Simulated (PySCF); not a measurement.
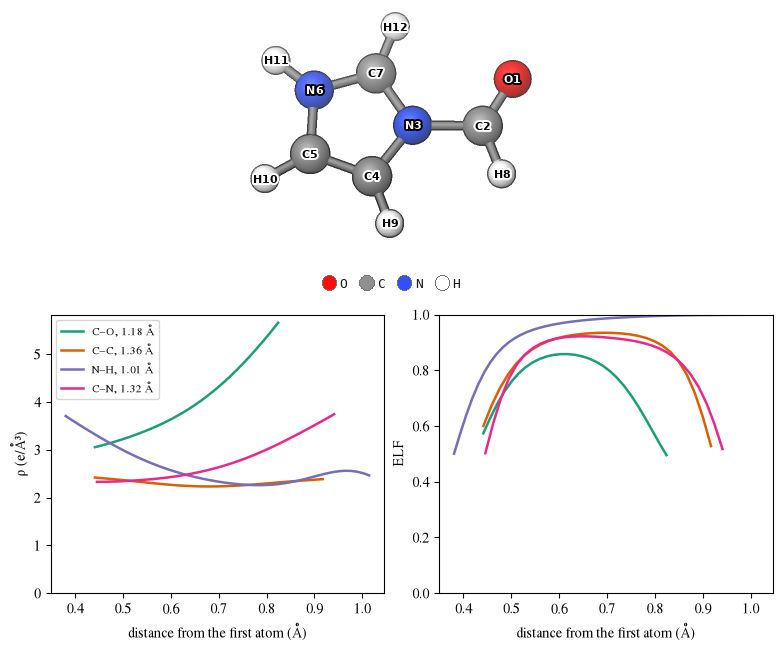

*C4H5N2O (charge +1). Total electron density and electron localisation function along straight lines between neighbouring atoms. The curves leave out the atomic cores. The structure is drawn too.*

Geometry: GFN2-xTB.

The calculation used wB97X-D/def2-SVPD, SCF density, gas phase (PySCF).

```xyz
12

O     2.6461    0.9663   -0.1254
C     2.0325   -0.0301    0.0054
N     0.5906   -0.0269    0.0024
C    -0.2402   -1.1098    0.1429
C    -1.5157   -0.6457    0.0797
N    -1.4381    0.7080   -0.0973
C    -0.1682    1.0686   -0.1426
H     2.4262   -1.0450    0.1404
H     0.1263   -2.1086    0.2744
H    -2.4472   -1.1730    0.1468
H    -2.2330    1.3326   -0.1801
H     0.2219    2.0629   -0.2727
```

> What can be read from the curves?

C–O (1.18 Å): ρ at the midpoint is about 3.6 e/Å³; the ELF peaks at about 0.85 between the atoms (a short, multiple covalent bond).
C–C (1.36 Å): the density is about 2.2 e/Å³ at the midpoint; the ELF peaks at about 0.95 between the atoms: localised, covalent bonding.
N–H (1.01 Å): ρ at the midpoint is about 3 e/Å³; the ELF climbs to about 1 towards the hydrogen, as it does in any bond to H (an ordinary covalent bond to hydrogen).
C–N (1.32 Å): ρ is about 2.5 e/Å³ halfway; the ELF peaks at about 0.90 between the atoms, as expected for a covalent bond.

The TDDFT wB97X-D/def2-SVPD run behind this (12 atoms in its input) took 78 s on one thread of AMD EPYC, with a peak memory of 0.76 GiB. The host was shared with other jobs, which can slow a run.
